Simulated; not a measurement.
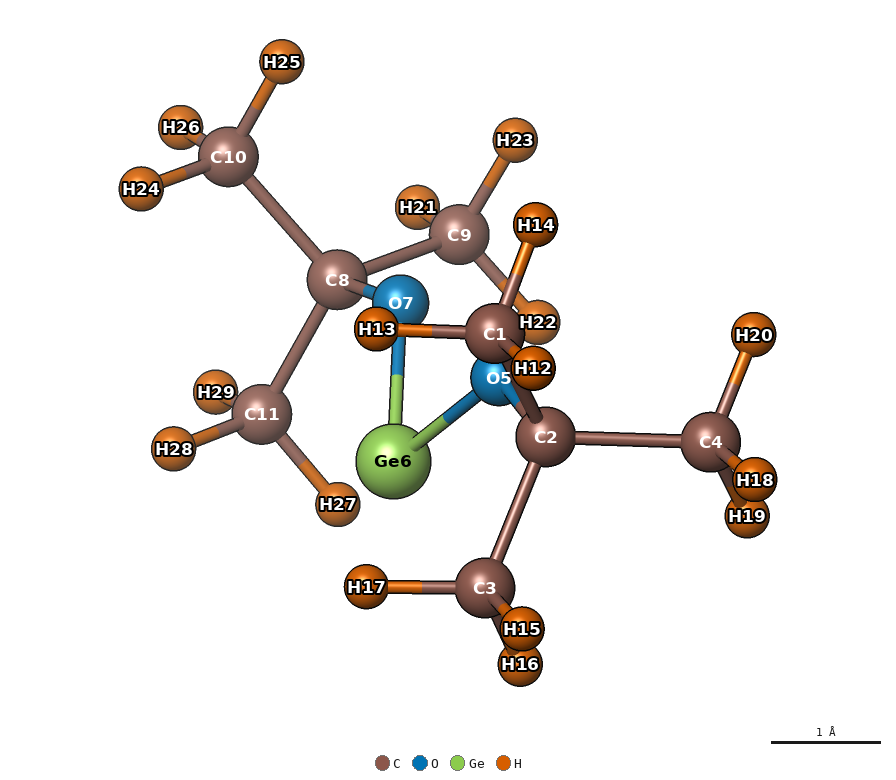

The atoms are numbered. The computed structure is the end point of a PBE0-D4/def2-TZVP optimisation. No frequency run is at hand to confirm it as a minimum.

Give these bond angles: C1–C2–C3, C2–C1–H12, C2–C1–H13, C2–C1–H14, C2–C3–H15, C2–C3–H16, C2–C4–H18, C2–C4–H20, C2–O5–Ge6, C3–C2–O5, C4–C2–O5, O5–Ge6–O7.

```json
{"angle": "C1–C2–C3", "degrees": "110.0"}
{"angle": "C2–C1–H12", "degrees": "111.1"}
{"angle": "C2–C1–H13", "degrees": "110.3"}
{"angle": "C2–C1–H14", "degrees": "109.9"}
{"angle": "C2–C3–H15", "degrees": "110.2"}
{"angle": "C2–C3–H16", "degrees": "111.3"}
{"angle": "C2–C4–H18", "degrees": "111.1"}
{"angle": "C2–C4–H20", "degrees": "109.9"}
{"angle": "C2–O5–Ge6", "degrees": "128.5"}
{"angle": "C3–C2–O5", "degrees": "112.6"}
{"angle": "C4–C2–O5", "degrees": "107.1"}
{"angle": "O5–Ge6–O7", "degrees": "91.9"}
```

Timing: the PBE0-D4/def2-TZVP relaxation behind this (29 atoms in its input) needed 22 s on one NVIDIA H100 GPU, with 11 threads of AMD EPYC 7R13. The host was shared, so the time is rough. The program was a development build.
